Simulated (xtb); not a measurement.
## C$_{3}$H$_{2}$F$_{3}$O: geometry relaxation (part 1 of 3)

C$_{3}$H$_{2}$F$_{3}$O, multiplicity 2, SMILES [CH2]C(=O)C(F)(F)F, computed with GFN1-xTB, GBSA solvent ether (xtb 6.7.1).

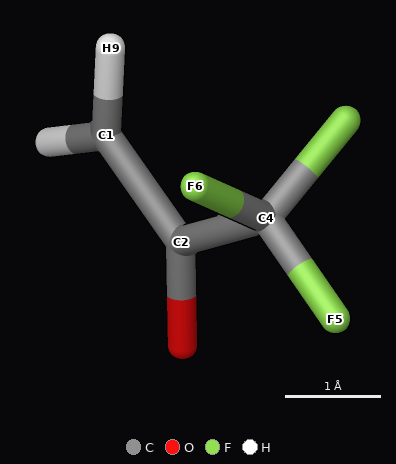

Fig. 1: The structure as given in the input (stick view, seen at a tilt; atoms are numbered from 1 in the order of the input).

**The input (mol.json)**
```
{"schema_name": "qcschema_molecule", "schema_version": 2, "symbols": ["C", "C", "O", "C", "F", "F", "F", "H", "H"], "geometry": [-0.39976778, -2.06641174, 1.9077938, 1.28900487, -0.58932621, 0.4650068, 3.59023775, -0.73742405, 0.48256235, -0.04623782, 1.37670706, -1.27388139, 1.56441355, 2.74794902, -2.6185916, -1.47012756, 2.97541536, 0.09482835, -1.62395126, 0.22278359, -2.897364, 0.27697716, -3.33309894, 3.04293149, -2.41177808, -1.80993811, 1.7738878], "molecular_charge": 0, "molecular_multiplicity": 2}
```

Launch command:
```bash
xtb mol.json --ohess tight --gfn 1 --pop --molden --gbsa ether --cycles 100 | tee run.log
```

**What the program printed**
```
* xtb version 6.7.1
   ID    Z sym.   atoms
    1    6 C      1, 2, 4
    2    8 O      3
    3    9 F      5-7
    4    1 H      8, 9

           -------------------------------------------------
          |                Calculation Setup                |
           -------------------------------------------------

          program call               : xtb mol.json --ohess tight --gfn 1 --pop --molden --gbsa ether --cycles 100
          coordinate file            : mol.json
          omp threads                :                     1

           -------------------------------------------------
          |                 G F N 1 - x T B                 |
           -------------------------------------------------

      * Hamiltonian:
        H0-scaling (s, p, d)           1.850000    2.250000    2.000000
        zeta-weighting                 0.000000
      * Dispersion:
        s8                             2.400000
        a1                             0.630000
        a2                             5.000000
        s9                             0.000000
      * Repulsion:
        kExp                           1.500000
        rExp                           1.000000
      * Coulomb:
        alpha                          2.000000
        third order                    atomic
        anisotropic                    false
      * Halogen bond correction:
        rad-scale                      1.300000
        damping                        0.440000

      * Solvation model:               GBSA
        Solvent                        ether
        Parameter file                 internal GFN1-xTB/GBSA
        Dielectric constant                7.3000E+00
        Reference state                gsolv [1 M gas/solution]
        Free energy shift                  3.4615E-03 Eh       2.1722E+00 kcal/mol
        Temperature                        2.9815E+02 K
        Density                            7.1300E-01 kg/L
        Solvent mass                       7.4120E+01 g/mol
        Interaction kernel             Still
        Born radius scaling (c1)           1.5964E+00
        Born radii integrator          GBOBC
        Born offset                        2.2998E-02 a0       4.3459E-02 AA
        H-bond correction              true
        Ion screening                  false
        Surface tension                    1.0000E-05 Eh       1.5569E+01 dyn/cm
        Grid points                               230 per atom

          ...................................................
          :                      SETUP                      :
          :.................................................:
          :  # basis functions                  32          :
          :  # atomic orbitals                  32          :
          :  # shells                           18          :
          :  # electrons                        41          :
          :  # halogen bonds                     0          :
          :  max. iterations                   250          :
          :  Hamiltonian                  GFN1-xTB          :
          :  restarted?                      false          :
          :  GBSA solvation                   true          :
          :  PC potential                    false          :
          :  electronic temp.          300.0000000     K    :
          :  accuracy                    1.0000000          :
          :  -> integral cutoff          0.2500000E+02      :
          :  -> integral neglect         0.1000000E-07      :
          :  -> SCF convergence          0.1000000E-05 Eh   :
          :  -> wf. convergence          0.2000000E-04 e    :
          :  Broyden damping             0.4000000          :
          :  net charge                          0          :
          :  unpaired electrons                  0          :
          ...................................................

 iter      E             dE          RMSdq      gap      omega  full diag
   1    -27.4701313 -0.274701E+02  0.764E+00    4.94       0.0  T
   2    -27.6115571 -0.141426E+00  0.449E+00    4.53       1.0  T
   3    -27.6132959 -0.173880E-02  0.197E+00    4.70       1.0  T
   4    -27.6151014 -0.180550E-02  0.133E-01    4.63       1.0  T
   5    -27.6152333 -0.131871E-03  0.329E-02    4.64       1.0  T
   6    -27.6152375 -0.423693E-05  0.968E-03    4.63       3.4  T
   7    -27.6152382 -0.678522E-06  0.261E-03    4.63      12.8  T
   8    -27.6152382 -0.275508E-07  0.210E-03    4.63      15.9  T
   9    -27.6152383 -0.470661E-07  0.140E-04    4.63     238.9  T
  10    -27.6152383 -0.178822E-09  0.158E-05    4.63    2113.5  T

   *** convergence criteria satisfied after 10 iterations ***

         #    Occupation            Energy/Eh            Energy/eV
      -------------------------------------------------------------
         1        2.0000           -0.9267059             -25.2170
       ...           ...                  ...                  ...
        15        2.0000           -0.5934180             -16.1477
        16        2.0000           -0.5809111             -15.8074
        17        2.0000           -0.5804132             -15.7938
        18        2.0000           -0.5803179             -15.7913
        19        2.0000           -0.5586687             -15.2021
        20        2.0000           -0.4864701             -13.2375
        21        1.0000           -0.4606127             -12.5339 (HOMO)
        22                         -0.2903244              -7.9001 (LUMO)
        23                         -0.1483337              -4.0364
        24                         -0.0969032              -2.6369
        25                         -0.0494344              -1.3452
        26                         -0.0069386              -0.1888
       ...                                ...                  ...
        32                          0.6890248              18.7493
      -------------------------------------------------------------
                  HL-Gap            0.1702882 Eh            4.6338 eV
             Fermi-level           -0.4245050 Eh          -11.5514 eV

 SCC (total)                   0 d,  0 h,  0 min,  0.006 sec
 SCC setup                      ...        0 min,  0.000 sec (  3.164%)
 Dispersion                     ...        0 min,  0.000 sec (  0.401%)
 classical contributions        ...        0 min,  0.000 sec (  0.207%)
 integral evaluation            ...        0 min,  0.002 sec ( 24.954%)
 iterations                     ...        0 min,  0.002 sec ( 26.105%)
 molecular gradient             ...        0 min,  0.003 sec ( 43.704%)
 printout                       ...        0 min,  0.000 sec (  1.348%)

         :::::::::::::::::::::::::::::::::::::::::::::::::::::
         ::                     SUMMARY                     ::
         :::::::::::::::::::::::::::::::::::::::::::::::::::::
         :: total energy             -27.456436685747 Eh    ::
         :: total w/o Gsasa/hb       -27.457266517056 Eh    ::
         :: gradient norm              0.143799031972 Eh/a0 ::
         :: HOMO-LUMO gap              4.633778761381 eV    ::
         ::.................................................::
         :: SCC energy               -27.615238281788 Eh    ::
         :: -> electrostatic           0.117420528161 Eh    ::
         :: -> Gsolv                  -0.009904371070 Eh    ::
         ::    -> Gelec               -0.010734202379 Eh    ::
         ::    -> Gsasa               -0.002177110778 Eh    ::
         ::    -> Ghb                 -0.000454603721 Eh    ::
         ::    -> Gshift               0.003461545808 Eh    ::
         :: repulsion energy           0.161331968014 Eh    ::
         :: dispersion energy         -0.002530371973 Eh    ::
         :: halogen bond corr.         0.000000000000 Eh    ::
         :: add. restraining           0.000000000000 Eh    ::
         :: total charge              -0.000000000000 e     ::
         :::::::::::::::::::::::::::::::::::::::::::::::::::::

      -----------------------------------------------------------
     |                   =====================                   |
     |                        A N C O P T                        |
     |                   =====================                   |
     |               Approximate Normal Coordinate               |
     |                Rational Function Optimizer                |
      -----------------------------------------------------------
      -----------------------------------------------------------
     |                   =====================                   |
     |                        A N C O P T                        |
     |                   =====================                   |
     |               Approximate Normal Coordinate               |
     |                Rational Function Optimizer                |
      -----------------------------------------------------------

          ...................................................
          :                      SETUP                      :
          :.................................................:
          :   optimization level             tight          :
          :   max. optcycles                   100          :
          :   ANC micro-cycles                  20          :
          :   degrees of freedom                21          :
          :.................................................:
          :   RF solver                   davidson          :
          :   write xtbopt.log                true          :
          :   linear?                        false          :
          :   energy convergence         0.1000000E-05 Eh   :
          :   grad. convergence          0.8000000E-03 Eh/α :
          :   maxmium RF displ.          1.0000000          :
          :   Hlow (freq-cutoff)         0.1000000E-01      :
          :   Hmax (freq-cutoff)         5.0000000          :
          :   S6 in model hess.         20.0000000          :
          ...................................................

generating ANC from exact Hessian ...
Using Lindh-Hessian (1995)
 Shifting diagonal of input Hessian by    0.0000000000000000
 Lowest  eigenvalues of input Hessian
    0.000000    0.000000    0.000000    0.000000    0.000000    0.000000
    0.011533    0.014245    0.023388    0.052856    0.080430    0.086984
    0.109953    0.132921    0.211478    0.212282    0.270748    0.272663
 Highest eigenvalues
    1.263142    1.425399    1.679012    1.723011    1.788431    2.221033

........................................................................
.............................. CYCLE    1 ..............................
........................................................................

 iter      E             dE          RMSdq      gap      omega  full diag
   1    -27.6152383 -0.276152E+02  0.658E-06    4.63       0.0  T
   2    -27.6152383 -0.387246E-12  0.142E-06    4.63   23523.4  T
   3    -27.6152383 -0.675016E-13  0.475E-07    4.63   70200.4  T
     SCC iter.                  ...        0 min,  0.001 sec
     gradient                   ...        0 min,  0.003 sec
 * total energy  :   -27.4564367 Eh     change       -0.5933032E-12 Eh
   gradient norm :     0.1437990 Eh/α   predicted     0.0000000E+00 (-100.00%)
   displ. norm   :     0.1683547 α      lambda       -0.1822080E-01
   maximum displ.:     0.0712947 α      in ANC's #15, #8, #14, ...

........................................................................
.............................. CYCLE    2 ..............................
........................................................................

 iter      E             dE          RMSdq      gap      omega  full diag
   1    -27.6038478 -0.276038E+02  0.831E-02    4.61       0.0  T
   2    -27.6038524 -0.459711E-05  0.469E-02    4.60       1.0  T
   3    -27.6038523  0.107120E-06  0.147E-02    4.60       2.3  T
   4    -27.6038528 -0.487522E-06  0.105E-03    4.60      31.8  T
   5    -27.6038528 -0.792765E-08  0.294E-04    4.60     113.4  T
   6    -27.6038528 -0.471729E-09  0.137E-04    4.60     242.5  T
   7    -27.6038528 -0.414140E-10  0.211E-05    4.60    1582.8  T
     SCC iter.                  ...        0 min,  0.001 sec
     gradient                   ...        0 min,  0.003 sec
 * total energy  :   -27.4660875 Eh     change       -0.9650815E-02 Eh
   gradient norm :     0.0203417 Eh/α   predicted    -0.9368619E-02 (  -2.92%)
   displ. norm   :     0.0441589 α      lambda       -0.4463493E-03
   maximum displ.:     0.0353319 α      in ANC's #3, #8, #15, ...

........................................................................
.............................. CYCLE    3 ..............................
........................................................................
```

The xtb run behind this (9 atoms in its input) needed 0.39 s (wall time) on one thread of Intel Xeon Platinum 8375C (Ice Lake). The host was shared with other jobs.
